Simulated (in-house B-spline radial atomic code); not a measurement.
The plutonium ion Pu⁸⁺ in the configuration [Xe] 4f14 5d9 5f3 6s2 6p4 (5d3/2: 3, 5d5/2: 6, 5f5/2: 1.2857, 5f7/2: 1.7143, 6p1/2: 1.3333, 6p3/2: 2.6667). All numbers are computed, not measured: Dirac-Hartree-Fock, average of configuration, Fermi nucleus, basis-set limit (an in-house B-spline radial code).

```
Z = 94
electrons = 86.0
configuration = 1s2 2s2 2p6 3s2 3p6 3d10 4s2 4p6 4d10 4f14 5s2 5p6 5d-3 5d+6 5f3 6s2 6p4
hamiltonian = dirac
method = hf
spin_polarised = False
nucleus = fermi
rms_radius = 5.8948
mass_number = 244
atomic_mass = 244.064204401
speed_of_light = 137.035999084
```

Wanted: the number of electrons inside radius r (solid) and the radial density 4πr²ρ (dashed).

The count levels off at 86 electrons. Half of them lie within 0.306 bohr, 90 % within 1.06 bohr and 99 % within 1.97 bohr. The radial density has minima at 0.017, 0.072 and 0.20 bohr, where the count stands at 2.1, 10.9 and 30.3; these part the shells that the density resolves.

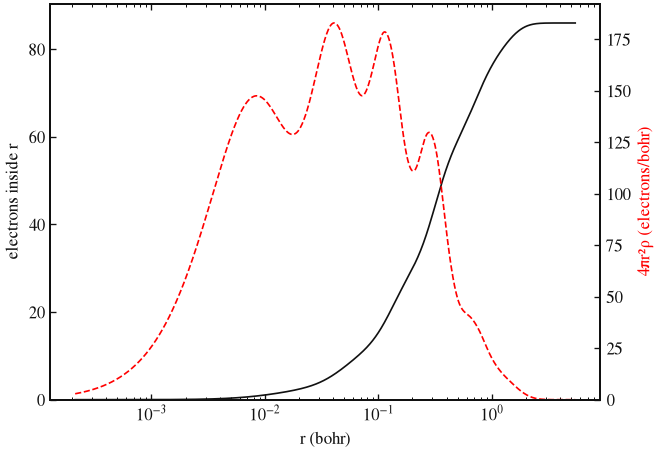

Timing: the calculation behind this took 3.2 s of wall time on one thread (processor not recorded).
